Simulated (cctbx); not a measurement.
# Structure factors of WBr₃: free atoms against the crystal

WBr₃ in the hexagonal space group P6₃/mcm, with a = 7.921 Å and c = 5.239 Å. Static structure factors of the conventional cell, from a PBE density from GPAW (a 450 eV cutoff and 3 × 3 × 4 k-points), are set against those of free spherical atoms at the same places. The geometry is the one relaxed with PBE.

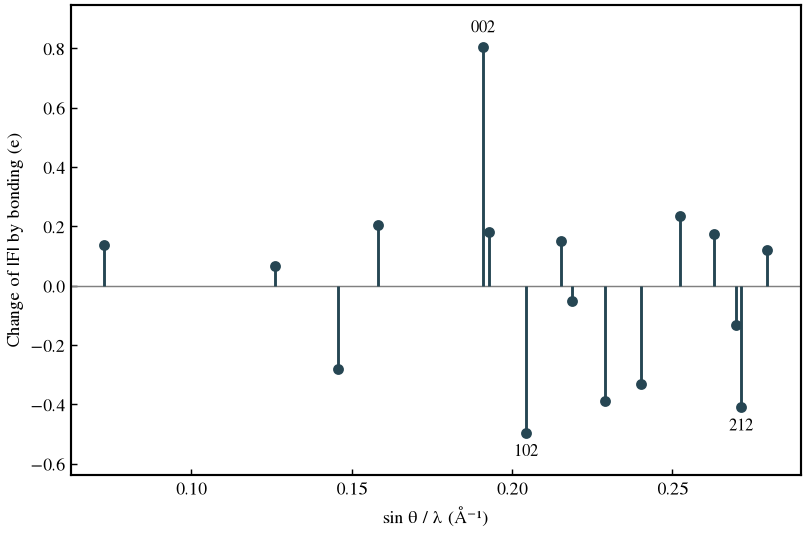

Among the reflections shown the largest change is on 002: |F| goes from 42.88 to 43.68 e, a change of +1.9 %.

```
reflection  d (Å)  free atoms (e)  crystal (e)  change (e)
       100  6.860          179.08       179.22       0.137
       110  3.961           51.02        51.09       0.066
       200  3.430           85.30        85.02      −0.281
       111  3.159          142.40       142.61       0.204
       002  2.620           42.88        43.68       0.804
       210  2.593           99.02        99.20       0.182
       102  2.447           94.66        94.17      −0.496
       211  2.324           69.62        69.78       0.151
```

Whether WBr₃ takes this structure at room conditions isn't tested here.

Values given without a source come from calculations.

Measured cost of this study's runs, whether or not they are used above (WBr3), on shared hosts:

| program | run | level | atoms | k-mesh | cutoff | hardware | wall time |
| --- | --- | --- | --- | --- | --- | --- | --- |
| GPAW | SCF and density | PBE | 8 | 4×3×3 | 450 eV | 4 MPI ranks of AMD EPYC 9B14 (Zen 4) | 18 s |
| cctbx | structure factors | – | – | – | – | 1 thread of AMD EPYC 9B14 (Zen 4) | 0.27 s |

Each time is that of one step. Some steps read the files of earlier runs, which need not all be listed here.
